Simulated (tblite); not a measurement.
**CH2Cl3Si: geometry relaxation**

The run: geometry relaxation of CH2Cl3Si, multiplicity 2. Method and program: GFN2-xTB geometry optimisation, gas phase (tblite 0.8.0).

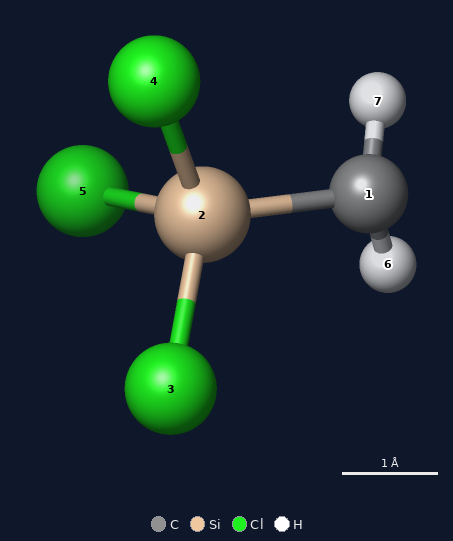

Fig. 1: The structure as given in the input (ball-and-stick view, seen at a tilt; atoms are numbered from 1 in the order of the input). Bond lengths as drawn: Cl–Si 2.04 to 2.06 Å, C–H 1.09 to 1.12 Å and C–Si 1.83 Å.

Summary

| quantity | value |
| --- | --- |
| outcome | converged |
| total energy | −505.4591 eV |
| hardware | 1 CPU thread, shared host |
| peak memory | 0.31 GiB |

Input
```
{"job": {"kind": "relax", "xc": "GFN2-xTB", "basis": "xTB"}, "charge": 0, "multiplicity": 2}
C     -0.384300    -0.365700    -0.505100
Si     1.354500     0.178100    -0.306700
Cl     1.512800     2.210600    -0.175900
Cl     2.141500    -0.592100     1.432500
Cl     2.516700    -0.479500    -1.843000
H     -0.740400     0.029100    -1.487100
H     -0.388200    -1.453300    -0.604500
```

The first line tells a small driver script what to run in tblite; the rest is the geometry in Å.

Run as:
```bash
OMP_NUM_THREADS=1 python <driver script> task.json out
```

What the program printed
```
step      E/eV     max force
  0    -504.96201    2.417
  1    -505.08988    1.656
  2    -505.23503    1.409
  3    -505.31608    0.759
  4    -505.36032    0.684
  5    -505.37839    0.546
  6    -505.39318    0.291
  7    -505.39715    0.303
  8    -505.40423    0.290
  9    -505.41539    0.431
 10    -505.42926    0.516
 11    -505.43905    0.439
 12    -505.44491    0.170
 13    -505.44704    0.122
 14    -505.44819    0.123
 15    -505.44954    0.116
 16    -505.45114    0.158
 17    -505.45367    0.232
 18    -505.45662    0.232
 19    -505.45852    0.133
 20    -505.45905    0.041
 21    -505.45912    0.013
 22    -505.45913    0.010
```

Trajectory as extended XYZ (Å, eV, eV/Å), 23 frames, from step=0 to step=22
```
7
Properties=species:S:1:pos:R:3:forces:R:3 step=0 energy=-504.96201
C    -0.3843   -0.3657   -0.5051    0.4150  -0.5790  -2.3100
Si    1.3545    0.1781   -0.3067    0.9660   0.7510   1.2590
Cl    1.5128    2.2106   -0.1759   -0.0320  -0.3520  -0.1080
Cl    2.1415   -0.5921    1.4325   -0.1500   0.1290  -0.4030
Cl    2.5167   -0.4795   -1.8430   -0.0510   0.0100  -0.0310
H    -0.7404    0.0291   -1.4871   -0.4830  -0.0680   1.0490
H    -0.3882   -1.4533   -0.6045   -0.6650   0.1100   0.5440
7
Properties=species:S:1:pos:R:3:forces:R:3 step=1 energy=-505.08988
C    -0.3784   -0.3740   -0.5381    1.0740  -0.3550  -1.2090
Si    1.3683    0.1888   -0.2887    0.3870   0.3890   0.7970
Cl    1.5124    2.2056   -0.1774   -0.0120  -0.1380  -0.0730
Cl    2.1394   -0.5903    1.4267   -0.0700   0.0550  -0.1980
Cl    2.5160   -0.4794   -1.8434   -0.0500   0.0360   0.0200
H    -0.7473    0.0281   -1.4721   -0.7080   0.2000   0.2340
H    -0.3977   -1.4517   -0.5968   -0.6200  -0.1870   0.4290
7
Properties=species:S:1:pos:R:3:forces:R:3 step=2 energy=-505.23503
C    -0.3392   -0.3907   -0.5981    1.3790  -0.2810   0.0720
Si    1.3895    0.2082   -0.2514   -0.1700  -0.1190  -0.1580
Cl    1.5117    2.1980   -0.1808    0.0190   0.2910  -0.0120
Cl    2.1358   -0.5873    1.4167    0.1280  -0.1370   0.2920
Cl    2.5138   -0.4781   -1.8430   -0.0220   0.0860   0.1090
H    -0.7750    0.0342   -1.4553   -0.8680   0.4970  -0.5810
H    -0.4241   -1.4570   -0.5779   -0.4660  -0.3360   0.2780
7
Properties=species:S:1:pos:R:3:forces:R:3 step=3 energy=-505.31608
C    -0.2918   -0.4081   -0.6396    0.6940  -0.1270  -0.0770
Si    1.4025    0.2196   -0.2297   -0.2430  -0.3060  -0.6510
Cl    1.5116    2.1982   -0.1832    0.0280   0.4880   0.0200
Cl    2.1358   -0.5880    1.4156    0.2380  -0.2410   0.5600
Cl    2.5121   -0.4757   -1.8409    0.0510   0.1070   0.1250
H    -0.8080    0.0463   -1.4518   -0.4720   0.2550  -0.1720
H    -0.4496   -1.4650   -0.5601   -0.2960  -0.1760   0.1940
7
Properties=species:S:1:pos:R:3:forces:R:3 step=4 energy=-505.36032
C    -0.2455   -0.4248   -0.6822   -0.2920  -0.2540  -0.3120
Si    1.4109    0.2242   -0.2234   -0.0050  -0.2640  -0.6310
Cl    1.5119    2.2072   -0.1850    0.0210   0.4010   0.0410
Cl    2.1403   -0.5931    1.4251    0.1900  -0.1760   0.4710
Cl    2.5120   -0.4717   -1.8369    0.1600   0.1030   0.0840
H    -0.8411    0.0585   -1.4460    0.0050  -0.0300   0.2540
H    -0.4760   -1.4731   -0.5415   -0.0790   0.2210   0.0930
7
Properties=species:S:1:pos:R:3:forces:R:3 step=5 energy=-505.37839
C    -0.2360   -0.4338   -0.6980   -0.4320  -0.1300  -0.3080
Si    1.4130    0.2213   -0.2315    0.1170  -0.1610  -0.3690
Cl    1.5123    2.2161   -0.1848    0.0060   0.1900   0.0410
Cl    2.1445   -0.5972    1.4352    0.0810  -0.0570   0.2340
Cl    2.5146   -0.4689   -1.8344    0.2170   0.0860   0.0340
H    -0.8510    0.0620   -1.4415    0.0770  -0.0830   0.2900
H    -0.4849   -1.4720   -0.5347   -0.0670   0.1550   0.0780
7
Properties=species:S:1:pos:R:3:forces:R:3 step=6 energy=-505.39318
C    -0.2342   -0.4437   -0.7165   -0.2090   0.0010  -0.1010
Si    1.4170    0.2150   -0.2458    0.1080  -0.0450  -0.0560
Cl    1.5128    2.2274   -0.1837   -0.0120  -0.0870   0.0320
Cl    2.1495   -0.6016    1.4482   -0.0500   0.0790  -0.0570
Cl    2.5220   -0.4645   -1.8316    0.2830   0.0570  -0.0360
H    -0.8597    0.0643   -1.4335   -0.0210  -0.0260   0.1480
H    -0.4949   -1.4696   -0.5268   -0.0980   0.0200   0.0700
7
Properties=species:S:1:pos:R:3:forces:R:3 step=7 energy=-505.39715
C    -0.2336   -0.4479   -0.7258   -0.0790   0.0030   0.0230
Si    1.4202    0.2124   -0.2510    0.0420  -0.0340  -0.0070
Cl    1.5128    2.2299   -0.1829   -0.0170  -0.1600   0.0280
Cl    2.1505   -0.6019    1.4519   -0.0810   0.1080  -0.1270
Cl    2.5293   -0.4618   -1.8311    0.2950   0.0510  -0.0480
H    -0.8652    0.0657   -1.4288   -0.0670   0.0090   0.0770
H    -0.5015   -1.4691   -0.5220   -0.0930   0.0230   0.0550
7
Properties=species:S:1:pos:R:3:forces:R:3 step=8 energy=-505.40423
C    -0.2334   -0.4552   -0.7402    0.1200   0.0300   0.1810
Si    1.4258    0.2069   -0.2604   -0.0660  -0.0360   0.0120
Cl    1.5123    2.2305   -0.1809   -0.0250  -0.2370   0.0160
Cl    2.1503   -0.5999    1.4552   -0.1110   0.1250  -0.1970
Cl    2.5486   -0.4562   -1.8313    0.2830   0.0500  -0.0390
H    -0.8764    0.0684   -1.4195   -0.1200   0.0530  -0.0090
H    -0.5146   -1.4674   -0.5127   -0.0820   0.0150   0.0360
7
Properties=species:S:1:pos:R:3:forces:R:3 step=9 energy=-505.41539
C    -0.2337   -0.4653   -0.7584    0.2920   0.0500   0.3130
Si    1.4334    0.1967   -0.2765   -0.1590  -0.0410  -0.0080
Cl    1.5109    2.2256   -0.1771   -0.0380  -0.2920  -0.0080
Cl    2.1472   -0.5937    1.4559   -0.1290   0.1140  -0.2440
Cl    2.5871   -0.4457   -1.8327    0.2200   0.0560   0.0080
H    -0.8956    0.0732   -1.4035   -0.1370   0.0850  -0.0700
H    -0.5368   -1.4636   -0.4974   -0.0480   0.0280   0.0100
7
Properties=species:S:1:pos:R:3:forces:R:3 step=10 energy=-505.42926
C    -0.2369   -0.4759   -0.7735    0.3740   0.0830   0.3450
Si    1.4408    0.1808   -0.3006   -0.1740  -0.0400  -0.0620
Cl    1.5080    2.2111   -0.1717   -0.0560  -0.2830  -0.0490
Cl    2.1394   -0.5816    1.4503   -0.1240   0.0560  -0.2400
Cl    2.6469   -0.4300   -1.8349    0.0850   0.0690   0.0960
H    -0.9201    0.0793   -1.3814   -0.1030   0.0950  -0.0890
H    -0.5657   -1.4564   -0.4779   -0.0030   0.0200  -0.0020
7
Properties=species:S:1:pos:R:3:forces:R:3 step=11 energy=-505.43905
C    -0.2417   -0.4782   -0.7723    0.3390   0.1050   0.2580
Si    1.4429    0.1687   -0.3188   -0.0910  -0.0320  -0.1070
Cl    1.5048    2.1934   -0.1686   -0.0670  -0.1810  -0.0810
Cl    2.1305   -0.5709    1.4396   -0.0880  -0.0270  -0.1590
Cl    2.6909   -0.4184   -1.8355   -0.0270   0.0710   0.1520
H    -0.9330    0.0828   -1.3672   -0.0730   0.0990  -0.0830
H    -0.5818   -1.4502   -0.4670    0.0070  -0.0360   0.0210
7
Properties=species:S:1:pos:R:3:forces:R:3 step=12 energy=-505.44491
C    -0.2422   -0.4745   -0.7633    0.1170   0.0540   0.1110
Si    1.4422    0.1633   -0.3279    0.0300  -0.0190  -0.1180
Cl    1.5017    2.1794   -0.1689   -0.0700  -0.0370  -0.0920
Cl    2.1236   -0.5656    1.4290   -0.0420  -0.0980  -0.0480
Cl    2.7101   -0.4123   -1.8332   -0.0590   0.0570   0.1420
H    -0.9366    0.0847   -1.3620   -0.0030   0.0620  -0.0250
H    -0.5863   -1.4477   -0.4635    0.0280  -0.0200   0.0300
7
Properties=species:S:1:pos:R:3:forces:R:3 step=13 energy=-505.44704
C    -0.2431   -0.4696   -0.7531    0.0080   0.0320   0.0100
Si    1.4411    0.1627   -0.3305    0.0860  -0.0020  -0.0660
Cl    1.4995    2.1742   -0.1713   -0.0670   0.0410  -0.0880
Cl    2.1207   -0.5664    1.4238   -0.0210  -0.1200   0.0030
Cl    2.7091   -0.4112   -1.8299   -0.0260   0.0360   0.0880
H    -0.9327    0.0850   -1.3635    0.0070   0.0460   0.0070
H    -0.5821   -1.4475   -0.4653    0.0120  -0.0330   0.0470
7
Properties=species:S:1:pos:R:3:forces:R:3 step=14 energy=-505.44819
C    -0.2414   -0.4678   -0.7504   -0.1100  -0.0140  -0.0390
Si    1.4427    0.1622   -0.3334    0.0860   0.0140  -0.0030
Cl    1.4972    2.1728   -0.1741   -0.0640   0.0630  -0.0840
Cl    2.1190   -0.5691    1.4218   -0.0180  -0.1170   0.0070
Cl    2.7093   -0.4094   -1.8265    0.0180   0.0150   0.0330
H    -0.9326    0.0866   -1.3633    0.0530   0.0090   0.0520
H    -0.5816   -1.4480   -0.4640    0.0340   0.0300   0.0330
7
Properties=species:S:1:pos:R:3:forces:R:3 step=15 energy=-505.44954
C    -0.2428   -0.4657   -0.7459   -0.0830  -0.0110  -0.0630
Si    1.4453    0.1611   -0.3381    0.0270   0.0300   0.0850
Cl    1.4932    2.1721   -0.1787   -0.0580   0.0640  -0.0770
Cl    2.1165   -0.5743    1.4196   -0.0200  -0.1030  -0.0040
Cl    2.7113   -0.4070   -1.8221    0.0720  -0.0120  -0.0360
H    -0.9310    0.0886   -1.3623    0.0420   0.0010   0.0600
H    -0.5800   -1.4476   -0.4622    0.0200   0.0300   0.0360
7
Properties=species:S:1:pos:R:3:forces:R:3 step=16 energy=-505.45114
C    -0.2428   -0.4657   -0.7463   -0.0570  -0.0260  -0.0500
Si    1.4500    0.1590   -0.3438   -0.0590   0.0360   0.1420
Cl    1.4872    2.1718   -0.1852   -0.0510   0.0470  -0.0700
Cl    2.1129   -0.5814    1.4171   -0.0230  -0.0840  -0.0210
Cl    2.7206   -0.4025   -1.8176    0.1090  -0.0320  -0.0860
H    -0.9331    0.0924   -1.3576    0.0500  -0.0140   0.0690
H    -0.5823   -1.4463   -0.4564    0.0310   0.0730   0.0170
7
Properties=species:S:1:pos:R:3:forces:R:3 step=17 energy=-505.45367
C    -0.2434   -0.4658   -0.7469    0.0400  -0.0200  -0.0140
Si    1.4559    0.1561   -0.3507   -0.1610   0.0330   0.1640
Cl    1.4763    2.1717   -0.1972   -0.0390   0.0170  -0.0560
Cl    2.1063   -0.5946    1.4122   -0.0220  -0.0580  -0.0330
Cl    2.7386   -0.3957   -1.8119    0.1210  -0.0440  -0.1140
H    -0.9357    0.0984   -1.3488    0.0310  -0.0170   0.0520
H    -0.5855   -1.4428   -0.4464    0.0290   0.0890   0.0000
7
Properties=species:S:1:pos:R:3:forces:R:3 step=18 energy=-505.45662
C    -0.2423   -0.4661   -0.7484    0.1070  -0.0120   0.0230
Si    1.4610    0.1536   -0.3557   -0.1990   0.0180   0.1180
Cl    1.4613    2.1720   -0.2143   -0.0200  -0.0150  -0.0320
Cl    2.0974   -0.6134    1.4052   -0.0140  -0.0270  -0.0290
Cl    2.7625   -0.3879   -1.8062    0.0860  -0.0360  -0.0910
H    -0.9383    0.1062   -1.3369    0.0140  -0.0200   0.0300
H    -0.5890   -1.4371   -0.4335    0.0260   0.0920  -0.0180
7
Properties=species:S:1:pos:R:3:forces:R:3 step=19 energy=-505.45852
C    -0.2402   -0.4655   -0.7480    0.1060   0.0050   0.0270
Si    1.4616    0.1535   -0.3554   -0.1280   0.0060   0.0370
Cl    1.4494    2.1728   -0.2285   -0.0050  -0.0260  -0.0100
Cl    2.0907   -0.6293    1.3993   -0.0030  -0.0060  -0.0100
Cl    2.7777   -0.3837   -1.8031    0.0270  -0.0150  -0.0350
H    -0.9379    0.1112   -1.3286   -0.0050  -0.0160   0.0090
H    -0.5888   -1.4318   -0.4254    0.0090   0.0530  -0.0180
7
Properties=species:S:1:pos:R:3:forces:R:3 step=20 energy=-505.45905
C    -0.2378   -0.4647   -0.7474    0.0400   0.0070   0.0080
Si    1.4595    0.1548   -0.3526   -0.0350   0.0020  -0.0040
Cl    1.4463    2.1734   -0.2328   -0.0010  -0.0170   0.0000
Cl    2.0892   -0.6342    1.3978    0.0020   0.0000   0.0030
Cl    2.7789   -0.3839   -1.8030   -0.0030  -0.0020  -0.0020
H    -0.9365    0.1117   -1.3272   -0.0040  -0.0150   0.0060
H    -0.5871   -1.4298   -0.4246    0.0010   0.0250  -0.0110
7
Properties=species:S:1:pos:R:3:forces:R:3 step=21 energy=-505.45912
C    -0.2370   -0.4644   -0.7471    0.0070   0.0050  -0.0030
Si    1.4583    0.1556   -0.3511    0.0020   0.0020  -0.0070
Cl    1.4470    2.1735   -0.2323   -0.0020  -0.0080   0.0010
Cl    2.0898   -0.6338    1.3982    0.0020  -0.0010   0.0050
Cl    2.7763   -0.3848   -1.8035   -0.0060   0.0010   0.0040
H    -0.9358    0.1108   -1.3280   -0.0030  -0.0110   0.0050
H    -0.5861   -1.4297   -0.4259    0.0000   0.0120  -0.0050
7
Properties=species:S:1:pos:R:3:forces:R:3 step=22 energy=-505.45913
C    -0.2367   -0.4644   -0.7472   -0.0020   0.0030  -0.0040
Si    1.4581    0.1558   -0.3509    0.0080   0.0010  -0.0030
Cl    1.4474    2.1734   -0.2318   -0.0020  -0.0040   0.0000
Cl    2.0902   -0.6333    1.3985    0.0010  -0.0010   0.0030
Cl    2.7754   -0.3851   -1.8037   -0.0040   0.0000   0.0030
H    -0.9358    0.1104   -1.3283   -0.0010  -0.0090   0.0050
H    -0.5861   -1.4296   -0.4264    0.0010   0.0090  -0.0030
```

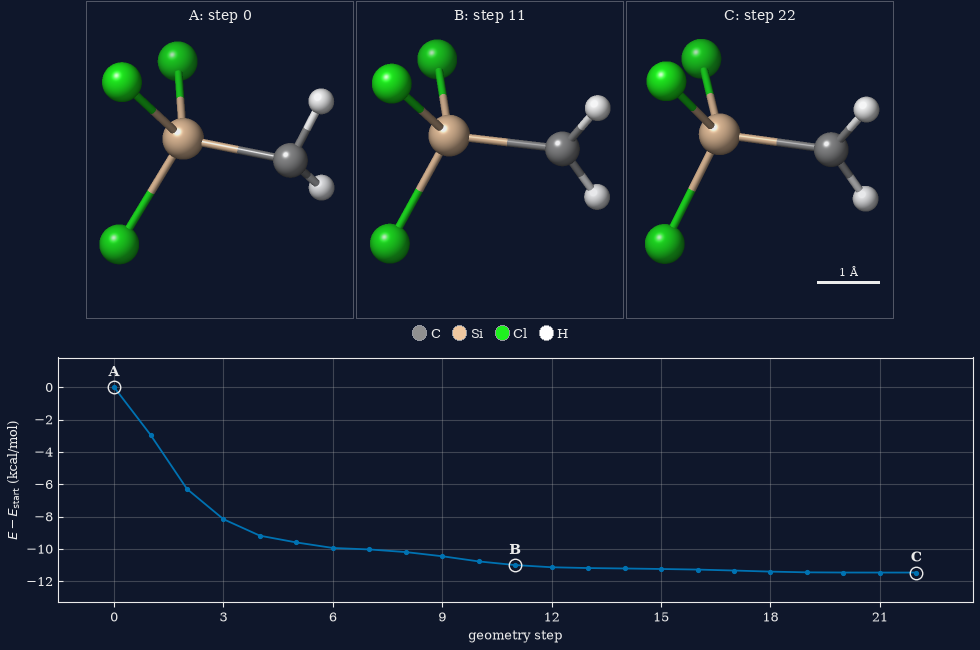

Fig. 2: Frames of the relaxation (ball-and-stick view, seen at a tilt) above the curves, on which the letters mark them (steps are counted from 0).

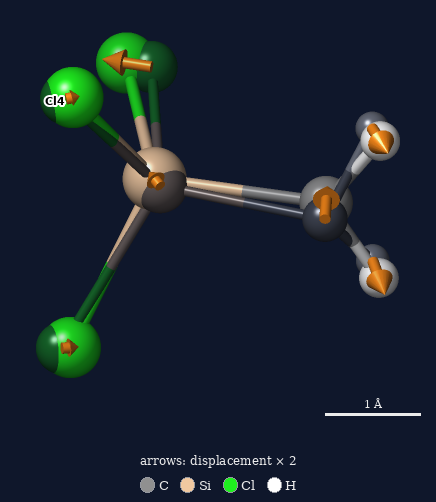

Fig. 3: Start (faint) and end (solid) with the displacements as orange arrows, magnified 2 times (ball-and-stick view, seen at a tilt). The two geometries are laid on each other by the best rigid fit. The atom that moves furthest after the best rigid fit is C1 (0.30 Å). Largest moves by element: C 0.30 Å, Cl 0.27 Å, H 0.27 Å, Si 0.12 Å. Among the contacts that change: C1–H6 1.117 → 1.076 Å, Si2–Cl4 2.058 → 2.021 Å, Si2–Cl3 2.043 → 2.021 Å, C1–H7 1.092 → 1.075 Å. Among the angles that change: Si2–C1–H6 107.0° → 122.2°, Si2–C1–H7 108.0° → 122.4°, H6–C1–H7 105.7° → 115.4°. After 22 geometry steps the energy has fallen by 11.5 kcal/mol. Largest force component: 2.3 eV/Å at the start, 0.009 eV/Å at the end. (Atoms are counted from 1 in the order of the input.)

Run time: the GFN2-xTB geometry optimisation behind this (7 atoms in its input) took 0.13 s (wall time) on one thread of Arm Neoverse V2. The machine was shared with other jobs.
